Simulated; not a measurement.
## Run report: AlBHOF$_{2}$, geometry relaxation

- system: AlBHOF$_{2}$, multiplicity 2
- method: r2SCAN/def2-SVP, UKS

Figures and captions count atoms from 1; the log counts them from 0 in places.

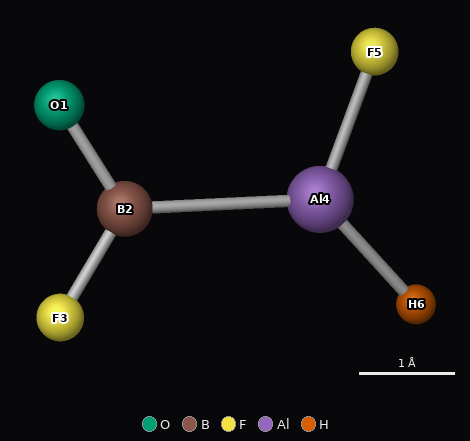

**Figure 1.** The structure as given in the input (ball-and-stick view, seen at a tilt; atoms are numbered from 1 in the order of the input). Sticks mark near contacts. Bond lengths as drawn: Al–B 2.15 Å, Al–F 1.66 Å, Al–H 1.58 Å, B–F 1.33 Å and B–O 1.35 Å.

## Summary

| quantity | value |
| --- | --- |
| outcome | converged |
| total energy | −542.482319 hartree |
| basis functions | 79 |
| largest force | 0.006 eV/Å |
| ⟨S²⟩ | 0.753 |
| SCF solution under orbital rotations | stable |
| dipole moment | 1.16 D |
| hardware | 1 thread of Arm Neoverse V1, 24 GiB of memory available, shared host |
| wall time | 2.9 min |
| peak memory | 0.21 GiB |

## Input file
```yaml
crystal:
  periodic: [false, false, false]
  atoms:
    - {symbol: O, position_ang: [0.462300, -0.166500, 1.769000]}
    - {symbol: B, position_ang: [0.511800, -0.675600, 0.519100]}
    - {symbol: F, position_ang: [1.170800, -1.824800, 0.394500]}
    - {symbol: Al, position_ang: [-0.411500, 0.301600, -1.162100]}
    - {symbol: F, position_ang: [-1.152700, 1.713100, -0.697800]}
    - {symbol: H, position_ang: [-0.499600, -0.078200, -2.693300]}
basis:
  gaussian: {orbitals: def2-SVP}
magnetization: {spin_polarized: true, initial_magnetization: 1}
hamiltonian: {xc: {name: r2SCAN}}
relax: {}
```

Launch command:
```bash
dft run job.yaml --threads 1 --pin off --max-ram 3480MiB --events-out events.jsonl --progress --plain --runs-dir runs
```

## What the program printed
```
The last accepted step is kept in runs//last_step.txt (removed where the run ends without a failure and the disk answers)
Functional definition: r2SCAN
  name "r2SCAN"
  parameter k0 = 0.174
  parameter k1 = 0.065
  parameter a1 = 4.9479
  exchange = r2scan_x(k0 = k0, k1 = k1, a1 = a1)
  correlation = r2scan_c
844 factors; their error is unknown
mean field evaluation 1: about -14750.1327 eV, gradient 4.8e1 eV
mean field evaluation 2: about -14561.2832 eV, gradient 1.5e2 eV
mean field evaluation 4: about -14754.2606 eV, gradient 3.6e1 eV
mean field evaluation 8: about -14759.7278 eV, gradient 4.2e-1 eV
mean field evaluation 16: about -14759.6924 eV, gradient 1.1e-3 eV
mean field -14759.69242496 eV, -542.4086921383 hartree, gradient 3.1e-5 eV, S^2 0.758622; 2 other end points of the search recorded, 0 dependent functions left out
the calculation of the forces begins
reference -14759.69243848 eV, -542.4086926352 hartree; 23, 22 occupied and 56, 57 virtual orbitals, 844 factors
relax step   1: F+E_penalty+E_count = -14759.69242496 eV  Δ(F+E_penalty+E_count) = +0.000e0 eV  max|allowed force component| = 2.949e0 eV/Å  Δτ_max = 0.0000 Å  (48 SCF iters, accepted)
these checks for a lower state are left out or cut short: starts, cluster_reference, orbital_swaps, neighbouring_geometries, increment
844 factors; their error is unknown
mean field evaluation 32: about -14759.9682 eV, gradient 1.6e-5 eV
mean field -14759.96818954 eV, -542.4188263000 hartree, gradient 1.6e-5 eV, S^2 0.758596; 0 other end points of the search recorded, 0 dependent functions left out
[... from here on the field's lines of each further geometry are left out, up to the last ...]
relax step   2: F+E_penalty+E_count = -14759.96818954 eV  Δ(F+E_penalty+E_count) = -2.758e-1 eV  max|allowed force component| = 2.859e0 eV/Å  Δτ_max = 0.1278 Å  (45 SCF iters, accepted)
relax step   3: F+E_penalty+E_count = -14760.21793189 eV  Δ(F+E_penalty+E_count) = -2.497e-1 eV  max|allowed force component| = 3.172e0 eV/Å  Δτ_max = 0.1948 Å  (42 SCF iters, accepted)
relax step   4: F+E_penalty+E_count = -14760.39635973 eV  Δ(F+E_penalty+E_count) = -1.784e-1 eV  max|allowed force component| = 1.364e0 eV/Å  Δτ_max = 0.1934 Å  (43 SCF iters, accepted)
relax step   5: F+E_penalty+E_count = -14760.49934044 eV  Δ(F+E_penalty+E_count) = -1.030e-1 eV  max|allowed force component| = 1.586e0 eV/Å  Δτ_max = 0.1946 Å  (42 SCF iters, accepted)
relax step   6: F+E_penalty+E_count = -14760.78171130 eV  Δ(F+E_penalty+E_count) = -2.824e-1 eV  max|allowed force component| = 1.370e0 eV/Å  Δτ_max = 0.1955 Å  (40 SCF iters, accepted)
relax step   7: F+E_penalty+E_count = -14761.02237202 eV  Δ(F+E_penalty+E_count) = -2.407e-1 eV  max|allowed force component| = 1.205e0 eV/Å  Δτ_max = 0.1952 Å  (39 SCF iters, accepted)
relax step   8: F+E_penalty+E_count = -14761.23768029 eV  Δ(F+E_penalty+E_count) = -2.153e-1 eV  max|allowed force component| = 1.201e0 eV/Å  Δτ_max = 0.1996 Å  (39 SCF iters, accepted)
relax step   9: F+E_penalty+E_count = -14761.40502064 eV  Δ(F+E_penalty+E_count) = -1.673e-1 eV  max|allowed force component| = 1.238e0 eV/Å  Δτ_max = 0.1967 Å  (38 SCF iters, accepted)
relax step  10: F+E_penalty+E_count = -14761.49449355 eV  Δ(F+E_penalty+E_count) = -8.947e-2 eV  max|allowed force component| = 1.455e0 eV/Å  Δτ_max = 0.1994 Å  (38 SCF iters, accepted)
relax step  11: F+E_penalty+E_count = -14761.56989371 eV  Δ(F+E_penalty+E_count) = -7.540e-2 eV  max|allowed force component| = 9.543e-1 eV/Å  Δτ_max = 0.1166 Å  (33 SCF iters, accepted)
relax step  12: F+E_penalty+E_count = -14761.56023978 eV  Δ(F+E_penalty+E_count) = +9.654e-3 eV  max|allowed force component| = 1.833e0 eV/Å  Δτ_max = 0.1954 Å  (38 SCF iters, rejected (line search))
relax step  13: F+E_penalty+E_count = -14761.61622675 eV  Δ(F+E_penalty+E_count) = -4.633e-2 eV  max|allowed force component| = 2.050e-1 eV/Å  Δτ_max = 0.0952 Å  (34 SCF iters, accepted)
relax step  14: F+E_penalty+E_count = -14761.63247911 eV  Δ(F+E_penalty+E_count) = -1.625e-2 eV  max|allowed force component| = 1.964e-1 eV/Å  Δτ_max = 0.1000 Å  (34 SCF iters, accepted)
relax step  15: F+E_penalty+E_count = -14761.65168879 eV  Δ(F+E_penalty+E_count) = -1.921e-2 eV  max|allowed force component| = 8.389e-1 eV/Å  Δτ_max = 0.1468 Å  (38 SCF iters, accepted)
relax step  16: F+E_penalty+E_count = -14761.67107798 eV  Δ(F+E_penalty+E_count) = -1.939e-2 eV  max|allowed force component| = 7.582e-1 eV/Å  Δτ_max = 0.0638 Å  (34 SCF iters, accepted)
relax step  17: F+E_penalty+E_count = -14761.69023608 eV  Δ(F+E_penalty+E_count) = -1.916e-2 eV  max|allowed force component| = 2.899e-1 eV/Å  Δτ_max = 0.1115 Å  (33 SCF iters, accepted)
relax step  18: F+E_penalty+E_count = -14761.69400726 eV  Δ(F+E_penalty+E_count) = -3.771e-3 eV  max|allowed force component| = 1.792e-1 eV/Å  Δτ_max = 0.0282 Å  (35 SCF iters, accepted)
relax step  19: F+E_penalty+E_count = -14761.69448646 eV  Δ(F+E_penalty+E_count) = -4.792e-4 eV  max|allowed force component| = 1.699e-1 eV/Å  Δτ_max = 0.0237 Å  (35 SCF iters, accepted)
relax step  20: F+E_penalty+E_count = -14761.69584588 eV  Δ(F+E_penalty+E_count) = -1.359e-3 eV  max|allowed force component| = 2.613e-2 eV/Å  Δτ_max = 0.0093 Å  (34 SCF iters, accepted)
the calculation of the forces begins
reference -14761.69592444 eV, -542.4823193863 hartree; 23, 22 occupied and 56, 57 virtual orbitals, 844 factors
relax step  21: F+E_penalty+E_count = -14761.69591014 eV  Δ(F+E_penalty+E_count) = -6.426e-5 eV  max|allowed force component| = 5.218e-3 eV/Å  Δτ_max = 0.0035 Å  (28 SCF iters, accepted)
844 factors; their error is unknown
mean field evaluation 192: about -14761.6959 eV, gradient 3.8e-4 eV
```

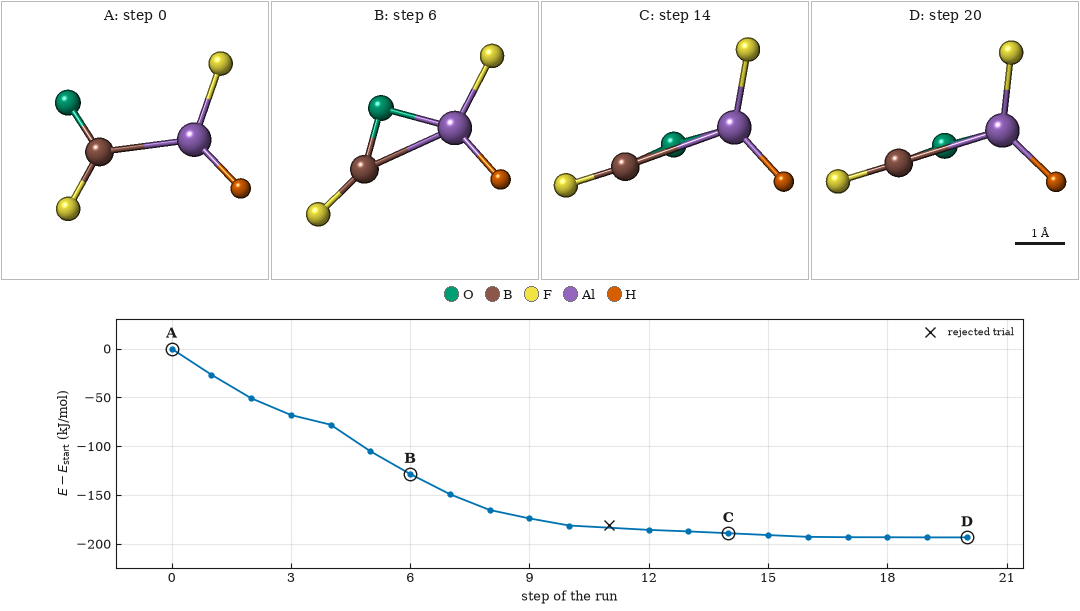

**Figure 2.** Frames of the relaxation (ball-and-stick view, seen at a tilt) above the curves, on which the letters mark them (the first geometry is step 0 here and step 1 in the log).

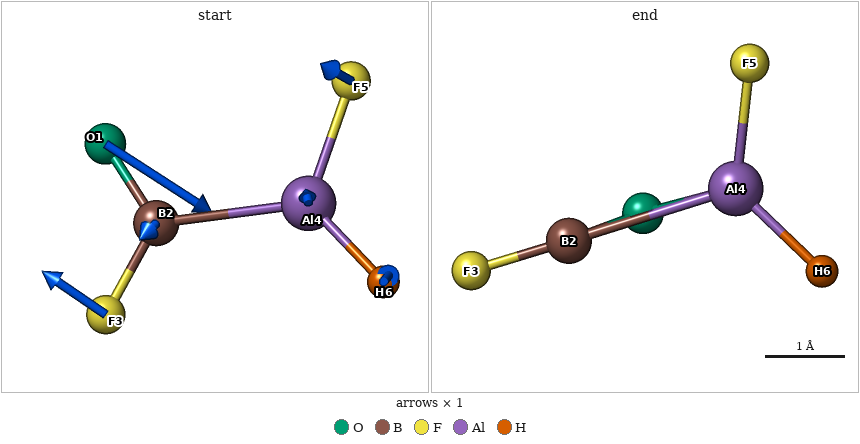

**Figure 3.** Before (left) and after (right) the relaxation, at one scale (ball-and-stick view, seen at a tilt). The blue arrows give the displacements, at true length. Over 20 geometry steps the energy falls by 193.3 kJ/mol. The largest force component goes from 2.9 to 0.0052 eV/Å. The line search rejected the trial step at point 11 (counted from 0) and went back. O1 moves most after the best rigid fit: 1.63 Å. Largest moves by element: O 1.63 Å, F 1.00 Å, H 0.61 Å, B 0.40 Å, Al 0.26 Å. Among the contacts that change: O1–Al4 3.094 → 1.802 Å, B2–Al4 2.153 → 2.278 Å, O1–B2 1.351 → 1.315 Å, B2–F3 1.331 → 1.309 Å. New bonds form: O1–Al4 (3.09 → 1.80 Å). Among the angles that change: O1–B2–Al4 122.4° → 52.2°, F3–B2–Al4 122.1° → 174.7°, O1–B2–F3 115.5° → 133.1°. (Atoms are counted from 1 in the order of the input.)

```
mean field -14761.69591014 eV, -542.4823188608 hartree, gradient 1.2e-5 eV, S^2 0.753258; 1 other end points of the search recorded, 0 dependent functions left out
the calculation of the forces begins
reference -14761.69592444 eV, -542.4823193863 hartree; 23, 22 occupied and 56, 57 virtual orbitals, 844 factors
Total energy: -14761.69592444 eV, -542.4823193863 hartree
Atom 0 at    -0.485861    -0.767714     0.409786 Å, force     0.001240     0.000016     0.003206 eV/Å
Atom 1 at     0.822875    -0.889451     0.376861 Å, force    -0.001856    -0.002408    -0.000050 eV/Å
Atom 2 at     1.671792    -1.605033     1.071043 Å, force    -0.001796     0.001443    -0.004132 eV/Å
Atom 3 at    -0.487100     0.452657    -0.915668 Å, force     0.001308     0.005218     0.001482 eV/Å
Atom 4 at    -0.603724     2.036981    -0.426699 Å, force    -0.001457    -0.000599     0.000008 eV/Å
Atom 5 at    -0.836881     0.042160    -2.385923 Å, force     0.002561    -0.003671    -0.000515 eV/Å
Dipole moment:     0.055421    -0.184048    -0.145001 e Å
```

## Trajectory as extended XYZ (Å, eV, eV/Å), 21 frames, from step=1 to step=21
```
6
Properties=species:S:1:pos:R:3:forces:R:3 step=1 energy=-14759.69242
O     0.4623   -0.1665    1.7690   -0.5414   0.1397  -2.2581
B     0.5118   -0.6756    0.5191    0.5428   0.0912   2.9494
F     1.1708   -1.8248    0.3945    0.2054  -0.6451  -0.8822
Al   -0.4115    0.3016   -1.1621   -0.1685   0.3782   0.2726
F    -1.1527    1.7131   -0.6978   -0.1320   0.1808  -0.1214
H    -0.4996   -0.0782   -2.6933    0.0938  -0.1448   0.0397
6
Properties=species:S:1:pos:R:3:forces:R:3 step=2 energy=-14759.96819
O     0.4327   -0.1440    1.6898   -0.4116  -0.0426  -2.1420
B     0.5454   -0.7365    0.5085    0.6014  -0.0283   2.8587
F     1.2062   -1.8924    0.3699   -0.1612  -0.0188  -0.8415
Al   -0.4337    0.3655   -1.0853   -0.1875   0.3470   0.0930
F    -1.2186    1.8028   -0.7607    0.1272  -0.2202  -0.0163
H    -0.4510   -0.1258   -2.5929    0.0318  -0.0371   0.0480
6
Properties=species:S:1:pos:R:3:forces:R:3 step=3 energy=-14760.21793
O     0.3595   -0.0803    1.5210   -1.1063   2.7648   2.6843
B     0.5824   -0.7793    0.5555    1.3876  -3.1719  -2.4512
F     1.2216   -1.9384    0.3149   -0.3142   0.4297  -0.3199
Al   -0.4355    0.3954   -1.0073   -0.1951   0.3295  -0.0241
F    -1.2406    1.8422   -0.7534    0.2694  -0.4458   0.0307
H    -0.4064   -0.1700   -2.5013   -0.0414   0.0938   0.0803
6
Properties=species:S:1:pos:R:3:forces:R:3 step=4 energy=-14760.39636
O     0.2591    0.0522    1.4222    0.3651  -1.0643  -1.3644
B     0.6082   -0.8248    0.5412   -0.0180   0.2190   0.6475
F     1.2500   -1.9840    0.3220   -0.3993   0.8190   0.3913
Al   -0.4236    0.3794   -1.0035   -0.0755   0.2943   0.4765
F    -1.2058    1.8189   -0.6492    0.2258  -0.4500  -0.2085
H    -0.4068   -0.1722   -2.5033   -0.0981   0.1820   0.0576
6
Properties=species:S:1:pos:R:3:forces:R:3 step=5 energy=-14760.49934
O     0.1886    0.1113    1.2507    0.6528  -1.5857  -1.4080
B     0.6297   -0.8780    0.5220   -0.2542   0.5397   0.1990
F     1.3032   -2.0321    0.4125   -0.4695   0.9696   0.6061
Al   -0.4162    0.3773   -0.9662    0.0467   0.1851   0.8104
F    -1.1912    1.8149   -0.6068    0.1140  -0.2786  -0.2588
H    -0.4330   -0.1237   -2.4829   -0.0897   0.1700   0.0513
6
Properties=species:S:1:pos:R:3:forces:R:3 step=6 energy=-14760.78171
O     0.1419    0.1172    1.0609    0.4603  -1.1918  -1.2188
B     0.6463   -0.9204    0.4407    0.5165  -0.7661   0.3405
F     1.3510   -2.0645    0.5637   -0.7399   1.3697   0.3531
Al   -0.4010    0.3728   -0.8967   -0.1622   0.4950   0.5753
F    -1.1851    1.8102   -0.5997   -0.0867   0.0779  -0.2098
H    -0.4720   -0.0457   -2.4394    0.0121   0.0154   0.1597
6
Properties=species:S:1:pos:R:3:forces:R:3 step=7 energy=-14761.02237
O     0.1141    0.0932    0.8692    0.6887  -0.9694   0.6760
B     0.6770   -0.9921    0.3816    0.6704  -1.1764  -0.2808
F     1.3889   -2.0829    0.6882   -0.6438   1.2052   0.4094
Al   -0.4061    0.4109   -0.8250   -0.6426   0.7465  -0.9778
F    -1.2096    1.8495   -0.6112   -0.1450   0.2241  -0.1232
H    -0.4832   -0.0090   -2.3734    0.0723  -0.0301   0.2964
6
Properties=species:S:1:pos:R:3:forces:R:3 step=8 energy=-14761.23768
O    -0.0035   -0.0593    0.8164    0.6199  -1.2006  -0.6306
B     0.7626   -1.0396    0.3295    0.4087  -0.4529   0.7299
F     1.4740   -2.0467    0.8630   -0.7750   1.1269  -0.3153
Al   -0.4274    0.4479   -0.8785   -0.3801   0.6180   0.2193
F    -1.1326    1.9320   -0.6045    0.0458   0.1189  -0.1527
H    -0.5920    0.0353   -2.3966    0.0807  -0.2103   0.1494
6
Properties=species:S:1:pos:R:3:forces:R:3 step=9 energy=-14761.40502
O    -0.1064   -0.2043    0.7321    0.9743  -1.1694  -0.9808
B     0.8479   -1.0600    0.2830   -0.2247   0.0004   1.2380
F     1.5175   -2.0078    0.9554   -0.6126   0.9022  -0.5762
Al   -0.4722    0.5011   -0.8739   -0.3806   0.5977   0.3165
F    -1.0780    2.0363   -0.6090    0.2049  -0.1694  -0.1160
H    -0.6277    0.0042   -2.3582    0.0388  -0.1616   0.1184
6
Properties=species:S:1:pos:R:3:forces:R:3 step=10 energy=-14761.49449
O    -0.1568   -0.3584    0.6161   -1.4549   0.6434   0.1336
B     0.9129   -1.0485    0.3593    1.4113  -0.4149  -1.0329
F     1.5674   -1.9898    1.0104   -0.3165   0.1532   0.2988
Al   -0.5560    0.5490   -0.8826    0.4179  -0.4230   0.2497
F    -1.0124    2.1175   -0.6173    0.0186   0.0813   0.1143
H    -0.6740   -0.0002   -2.3566   -0.0764  -0.0400   0.2365
6
Properties=species:S:1:pos:R:3:forces:R:3 step=11 energy=-14761.56989
O    -0.1944   -0.4324    0.5343   -0.9543   0.3940   0.0301
B     0.9512   -1.0383    0.3429    0.9081  -0.1136  -0.5573
F     1.5632   -1.9539    1.0656   -0.1870   0.0583   0.1640
Al   -0.5574    0.5666   -0.8919    0.2374  -0.4278   0.2222
F    -0.9746    2.1371   -0.5798    0.0436   0.0695   0.0741
H    -0.7069   -0.0095   -2.3417   -0.0478   0.0197   0.0668
6
Properties=species:S:1:pos:R:3:forces:R:3 step=12 energy=-14761.56024 accepted=F
O    -0.2838   -0.5732    0.4326    1.3063   0.1896  -0.7218
B     1.0301   -0.9415    0.3529   -1.8334   0.2472   0.3289
F     1.5359   -1.8850    1.1115    0.4094  -0.0359  -0.0218
Al   -0.5697    0.5523   -0.9190    0.0720  -0.2268   0.7784
F    -0.8602    2.1395   -0.5029    0.0866  -0.2487  -0.1364
H    -0.7712   -0.0224   -2.3456   -0.0409   0.0745  -0.2273
6
Properties=species:S:1:pos:R:3:forces:R:3 step=13 energy=-14761.61623
O    -0.2567   -0.4974    0.5035    0.0479  -0.0506  -0.1815
B     0.9698   -0.9880    0.3342   -0.2050   0.0709   0.0749
F     1.5598   -1.8998    1.0783    0.0501   0.0624  -0.0280
Al   -0.5622    0.5353   -0.8954    0.0955   0.0592   0.1859
F    -0.8970    2.1248   -0.5409    0.0641  -0.1306  -0.0281
H    -0.7326   -0.0053   -2.3503   -0.0526  -0.0112  -0.0232
6
Properties=species:S:1:pos:R:3:forces:R:3 step=14 energy=-14761.63248
O    -0.3054   -0.5713    0.4568    0.1407  -0.1590   0.1117
B     0.9524   -0.9894    0.3420   -0.1481   0.1321   0.0541
F     1.5963   -1.8443    1.1097   -0.0705   0.0966  -0.0870
Al   -0.5420    0.5330   -0.8923   -0.0198  -0.0345  -0.1964
F    -0.8474    2.1244   -0.5316    0.0909  -0.0592   0.0688
H    -0.7729    0.0172   -2.3551    0.0067   0.0240   0.0489
6
Properties=species:S:1:pos:R:3:forces:R:3 step=15 energy=-14761.65169
O    -0.3942   -0.6781    0.4093    0.8389  -0.2591   0.1138
B     0.9208   -0.9475    0.3514   -0.6982   0.0663   0.2755
F     1.6378   -1.7418    1.1258   -0.2259   0.2435  -0.2761
Al   -0.5441    0.5004   -0.8982    0.0350   0.0961  -0.2242
F    -0.7260    2.1031   -0.4843    0.0515  -0.1969   0.0228
H    -0.8132    0.0335   -2.3746   -0.0013   0.0501   0.0881
6
Properties=species:S:1:pos:R:3:forces:R:3 step=16 energy=-14761.67108
O    -0.4274   -0.7155    0.3956    0.7582  -0.2098   0.1302
B     0.8963   -0.9100    0.3655   -0.6294  -0.0877   0.2618
F     1.6449   -1.6980    1.1133   -0.1793   0.2497  -0.2528
Al   -0.5261    0.4816   -0.9066    0.0114   0.0855  -0.2046
F    -0.6748    2.0755   -0.4578    0.0266  -0.0785   0.0110
H    -0.8317    0.0360   -2.3805    0.0125   0.0408   0.0545
6
Properties=species:S:1:pos:R:3:forces:R:3 step=17 energy=-14761.69024
O    -0.4863   -0.7708    0.4027    0.2492  -0.0332   0.0037
B     0.8315   -0.8699    0.3735   -0.0825  -0.2899   0.2471
F     1.6673   -1.6039    1.0784   -0.1512   0.2043  -0.1803
Al   -0.5099    0.4440   -0.9153    0.0561   0.0762  -0.0708
F    -0.5836    2.0264   -0.4167   -0.0458   0.0471  -0.0102
H    -0.8379    0.0438   -2.3931   -0.0259  -0.0044   0.0105
6
Properties=species:S:1:pos:R:3:forces:R:3 step=18 energy=-14761.69401
O    -0.4805   -0.7731    0.3965    0.1187   0.0252  -0.0270
B     0.8323   -0.8783    0.3823   -0.0226  -0.1792   0.1272
F     1.6674   -1.6094    1.0854   -0.0839   0.1366  -0.1162
Al   -0.4840    0.4513   -0.9238   -0.0472   0.0374   0.0520
F    -0.5992    2.0323   -0.4212    0.0089  -0.0166  -0.0239
H    -0.8548    0.0468   -2.3899    0.0261  -0.0035  -0.0122
6
Properties=species:S:1:pos:R:3:forces:R:3 step=19 energy=-14761.69449
O    -0.4883   -0.7715    0.4061   -0.0472  -0.0453   0.0676
B     0.8196   -0.8980    0.3788   -0.0172   0.1699  -0.1642
F     1.6778   -1.5964    1.0738    0.0201  -0.0952   0.0852
Al   -0.4936    0.4527   -0.9155    0.0790  -0.0332   0.0070
F    -0.5969    2.0374   -0.4267   -0.0182   0.0108   0.0119
H    -0.8375    0.0454   -2.3871   -0.0166  -0.0071  -0.0075
6
Properties=species:S:1:pos:R:3:forces:R:3 step=20 energy=-14761.69585
O    -0.4866   -0.7694    0.4071   -0.0039  -0.0185   0.0261
B     0.8222   -0.8892    0.3772    0.0084   0.0026  -0.0080
F     1.6722   -1.6020    1.0727   -0.0046  -0.0030  -0.0003
Al   -0.4865    0.4516   -0.9162   -0.0013   0.0227  -0.0119
F    -0.6008    2.0355   -0.4253   -0.0020   0.0014  -0.0004
H    -0.8393    0.0432   -2.3860    0.0033  -0.0051  -0.0055
6
Properties=species:S:1:pos:R:3:forces:R:3 step=21 energy=-14761.69591
O    -0.4859   -0.7677    0.4098    0.0012   0.0000   0.0032
B     0.8229   -0.8895    0.3769   -0.0019  -0.0024  -0.0001
F     1.6718   -1.6050    1.0710   -0.0018   0.0014  -0.0041
Al   -0.4871    0.4527   -0.9157    0.0013   0.0052   0.0015
F    -0.6037    2.0370   -0.4267   -0.0015  -0.0006   0.0000
H    -0.8369    0.0422   -2.3859    0.0026  -0.0037  -0.0005
```

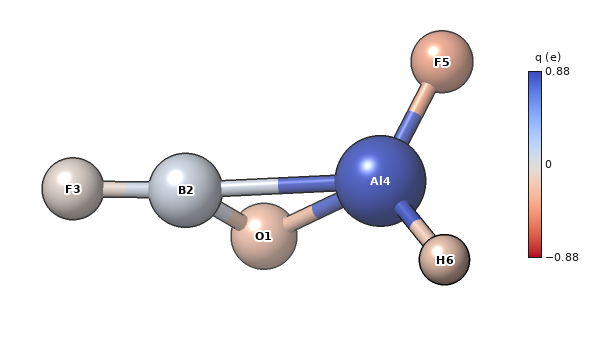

**Figure 4.** Mulliken charges, as the colour of each atom (ball-and-stick view, seen at a tilt; atoms are numbered from 1 in the order of the input). By element: O −0.28, B +0.08, F −0.40 to −0.07, Al +0.84 and H −0.17 e.
